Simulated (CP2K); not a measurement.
# AM1 run of SiBrF3 (SMILES F[Si](F)(F)Br)

Aim: the vertical singlet–triplet gap of SiBrF3 at AM1, from 2 runs. 

Program for the calculation: CP2K 2026.2.

5 further runs of the same task are left out: 2 that didn't finish, 3 set aside as unsound or not needed.

### Step 1. The system as given

The species is SiBrF3 (5 atoms), meant as a singlet with charge 0. As SMILES, `F[Si](F)(F)Br`. The shape is that of a PBE0-D4/def2-TZVP optimisation.

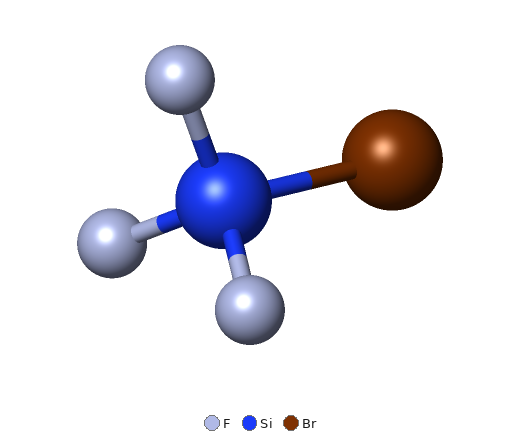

The structure, seen from a chosen angle (fluorine light blue, silicon blue, bromine brown).

### Step 2. The energy at AM1

Input file molecule.xyz:

```xyz
5

F     -0.029000     0.035600     1.596600
Si     0.067100    -0.086300     0.036800
F     -0.416000    -1.518900    -0.376900
F      1.570800     0.066500    -0.378400
Br    -1.143000     1.429400    -0.919600
```

Input file job.inp:

```
&FORCE_EVAL
 METHOD QS
 &DFT
  &QS
   METHOD AM1
   EPS_DEFAULT 1.0E-10
   &SE
    &COULOMB
     CUTOFF [angstrom] 50
     RC_RANGE [angstrom] 0
    &END COULOMB
    &EXCHANGE
     CUTOFF [angstrom] 50
     RC_RANGE [angstrom] 0
    &END EXCHANGE
   &END SE
  &END QS
  &POISSON
   PERIODIC NONE
   POISSON_SOLVER ANALYTIC
  &END POISSON
  &SCF
   SCF_GUESS ATOMIC
   EPS_SCF 1.0E-07
   MAX_SCF 80
   ADDED_MOS 4
   &DIAGONALIZATION
    ALGORITHM STANDARD
   &END DIAGONALIZATION
   &MIXING
    METHOD DIRECT_P_MIXING
    ALPHA 0.4
   &END MIXING
  &END SCF
  &PRINT
   &MOMENTS
    PERIODIC F
    REFERENCE COM
    MAX_MOMENT 1
   &END MOMENTS
   &MO ON
    ENERGIES T
    OCCUPATION_NUMBERS T
    NDIGITS 6
    &EACH
     QS_SCF 0
    &END EACH
    ADD_LAST NUMERIC
   &END MO
   &HIRSHFELD OFF
   &END HIRSHFELD
  &END PRINT
 &END DFT
 &SUBSYS
  &CELL
   ABC 18.7 18.9 18.5
   PERIODIC NONE
  &END CELL
  &TOPOLOGY
   COORD_FILE_NAME molecule.xyz
   COORD_FILE_FORMAT XYZ
   &CENTER_COORDINATES
   &END CENTER_COORDINATES
  &END TOPOLOGY
 &END SUBSYS
&END FORCE_EVAL

&GLOBAL
 PROJECT_NAME job
 RUN_TYPE ENERGY
 PRINT_LEVEL MEDIUM
&END GLOBAL
```

On the command line:

```
$ OMP_NUM_THREADS=1 cp2k.psmp -i job.inp > job.out 2>&1
```

The program printed:

```text
CP2K| version string:                                       CP2K version 2026.2
[...]
 GLOBAL| Method name                                                        CP2K
[...]
 GLOBAL| Run type                                                         ENERGY
[...]
                             - Atoms:                                          5
[...]
                             - Spherical basis functions:                     20
[...]
 Number of electrons:                                                         32
[...]
     1 P_Mix/Diag. 0.40E+00    0.0     0.67781435       -66.0560101193 -6.61E+01
[...]
    16 DIIS/Diag.  0.64E-07    0.0     0.00000005       -69.7957021841 -4.12E-13
  *** SCF run converged in    16 steps ***
  Core-core repulsion energy [eV]:                           2256.46438954121686
  Core Hamiltonian energy [eV]:                             -3264.97136348333515
  Two-electron integral energy [eV]:                        -1781.46133945384918
  Electronic energy [eV]:                                   -4155.70203321026020
  Total energy [eV]:                                        -1899.23764366904288
  Atomic reference energy [eV]:                              1886.50493453414310
  Heat of formation [kcal/mol]:                              -293.62327129873302
[...]
 SE_DIPOLE| Moment [Debye]         -0.64936673       0.81352955      -0.51255885
 SE_DIPOLE| Derivative [a.u.]       0.00000000       0.00000000       0.00000000
 ENERGY| Total FORCE_EVAL ( QS ) energy [hartree]            -69.795702184085783
[...]
```

Run time: 0.84 s. Hardware: 1 thread of AMD EPYC 9R45 (Zen 5), shared host; peak memory 0.19 GiB.

### Step 3. The triplet

molecule.xyz is that of step 2.

Input file calc.inp:

```
&GLOBAL
  PROJECT_NAME calc
  RUN_TYPE ENERGY
  PRINT_LEVEL MEDIUM
&END GLOBAL

&FORCE_EVAL
  METHOD QUICKSTEP
  &DFT
    CHARGE 0
    MULTIPLICITY 3
    UKS T
    &QS
      METHOD AM1
      EPS_DEFAULT 1.0E-10
      &SE
        &COULOMB
          CUTOFF [angstrom] 50
          RC_RANGE [angstrom] 0
        &END COULOMB
        &EXCHANGE
          CUTOFF [angstrom] 50
          RC_RANGE [angstrom] 0
        &END EXCHANGE
      &END SE
    &END QS
    &POISSON
      PERIODIC NONE
      POISSON_SOLVER ANALYTIC
    &END POISSON
    &SCF
      SCF_GUESS ATOMIC
      EPS_SCF 1.0E-07
      MAX_SCF 30
      &OT ON
        MINIMIZER DIIS
        PRECONDITIONER FULL_SINGLE_INVERSE
      &END OT
      &OUTER_SCF
        EPS_SCF 1.0E-07
        MAX_SCF 8
      &END OUTER_SCF
    &END SCF
    &PRINT
      &MOMENTS
        PERIODIC F
        REFERENCE COM
        MAX_MOMENT 1
      &END MOMENTS
      &MO_CUBES
        NLUMO 5
        NHOMO -1
        WRITE_CUBE F
      &END MO_CUBES
      &HIRSHFELD OFF
      &END HIRSHFELD
    &END PRINT
  &END DFT
  &SUBSYS
    &CELL
      ABC [angstrom] 18.7 18.9 18.5
      PERIODIC NONE
    &END CELL
    &TOPOLOGY
      COORD_FILE_NAME molecule.xyz
      COORD_FILE_FORMAT XYZ
      &CENTER_COORDINATES
      &END CENTER_COORDINATES
    &END TOPOLOGY
  &END SUBSYS
&END FORCE_EVAL
```

On the command line:

```
$ OMP_NUM_THREADS=1 cp2k.psmp -i calc.inp -o calc.out
```

The program printed:

```text
CP2K| version string:                                       CP2K version 2026.2
[...]
 GLOBAL| Method name                                                        CP2K
[...]
 GLOBAL| Run type                                                         ENERGY
[...]
                             - Atoms:                                          5
[...]
                             - Spherical basis functions:                     20
[...]
 Number of electrons:                                                         17
[...]
     1 OT DIIS     0.80E-01    0.0     0.19533755       -66.0842184477 -6.61E+01
[...]
    11 OT DIIS     0.80E-01    0.0     0.00000007       -69.6924912212 -3.07E-12
  *** SCF run converged in    11 steps ***
  Core-core repulsion energy [eV]:                           2256.46438954121686
  Core Hamiltonian energy [eV]:                             -3237.34665124718504
  Two-electron integral energy [eV]:                        -1831.09373766863087
  Electronic energy [eV]:                                   -4152.89352008150036
  Total energy [eV]:                                        -1896.42913054028372
  Atomic reference energy [eV]:                              1886.50493453414310
  Heat of formation [kcal/mol]:                              -228.85741482507694
[...]
 SE_DIPOLE| Moment [Debye]          2.07387210      -2.60075310       1.64194207
 SE_DIPOLE| Derivative [a.u.]       0.00000000       0.00000000       0.00000000
 *** WARNING in qs_scf_post_se.F:140 :: Printing of MO cube files not ***
 *** implemented for Semi-Empirical method.                           ***
 ENERGY| Total FORCE_EVAL ( QS ) energy [hartree]            -69.692491221219498
[...]
```

It took 1.6 s on 1 thread of AMD EPYC 9R45 (Zen 5), shared host; peak memory 0.19 GiB.

### Step 4. Results

At AM1:

| quantity | value |
| --- | --- |
| singlet: total energy | -69.79570 Eh |
| singlet: dipole moment | 1.16 D |
| singlet: HOMO energy | -11.75 eV |
| singlet: LUMO energy | -1.22 eV |
| singlet: HOMO–LUMO gap | 10.53 eV |
| singlet: heat of formation | -293.6 kcal/mol |
| triplet: total energy | -69.69249 Eh |
| triplet: dipole moment | 3.71 D |
| triplet: heat of formation | -228.9 kcal/mol |
| vertical energy of the triplet above the singlet | 2.809 eV |

What this shows: At this shape the triplet lies 2.81 eV (271 kJ/mol) above the singlet.
